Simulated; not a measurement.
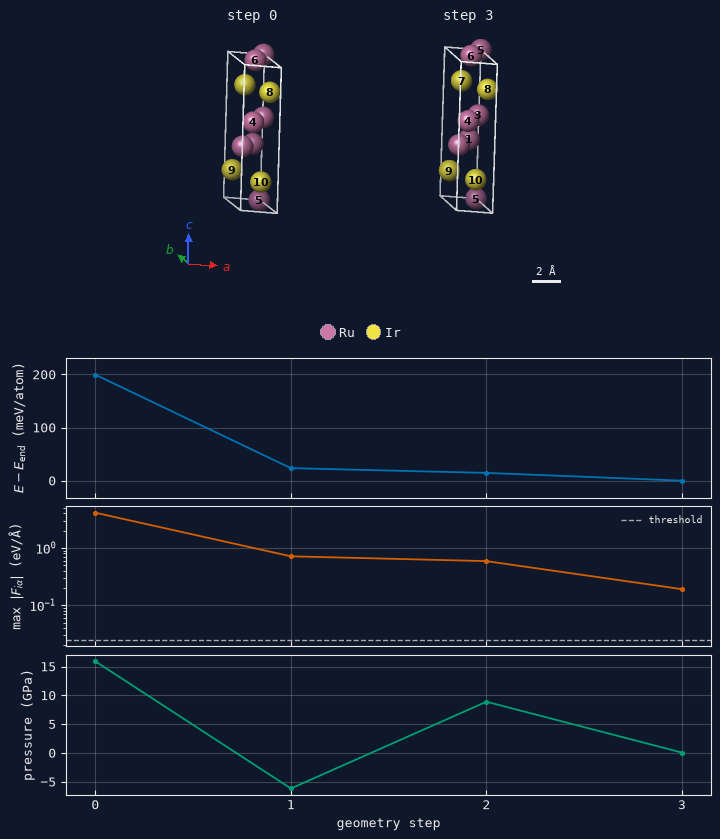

First and last geometry of a relaxation of solid Ir2Ru3 (a generated structure, set up in P1) (coarse preliminary run), with the history of the run. Style: spheres-only. Shown: the cell of the calculation, slightly off an axis.

Level of theory: DFT PBE, scalar-relativistic, plane waves, PAW. (plane-wave cutoff 420 eV; k-point mesh 8 × 6 × 8; occupations gaussian; smearing width 0.2 eV; no spin polarisation; cell and atoms relaxed; force threshold 0.025 eV/Å; at most 60 steps)

Q: Read the history and describe the run.

A: The run was cut off at its time limit before the relaxation converged, so the last structure is only a point on the way. The largest move relative to the cell is that of a Ru atom, 0.20 Å roughly along [−3 −3 1]. Largest moves by element: Ru 0.20 Å, Ir 0.19 Å. The volume changes by +2.1 %, with a 2.741 → 2.708 Å (−1.2 %), b 4.635 → 4.696 Å (+1.3 %), c 11.021 → 11.189 Å (+1.5 %), α 96.1° → 94.0°, β 97.6° → 97.0°, γ 90.9° → 90.0°. Among the contacts that change: Ir–Ru 2.386 → 2.725 Å, Ru–Ru 2.352 → 2.679 Å, Ir–Ru 2.458 → 2.731 Å, Ru–Ru 2.998 → 2.742 Å. The space group stays P1 (No. 1). After 3 geometry steps the energy has fallen by 200 meV per atom. The largest force component goes from 4.1 to 0.19 eV/Å. The pressure goes from 15.90 to 0.07 GPa. Cost: 9.6 min on 1 thread of Intel(R) Xeon(R) 6975P-C (Granite Rapids), on a shared host, peak memory 1.9 GiB.
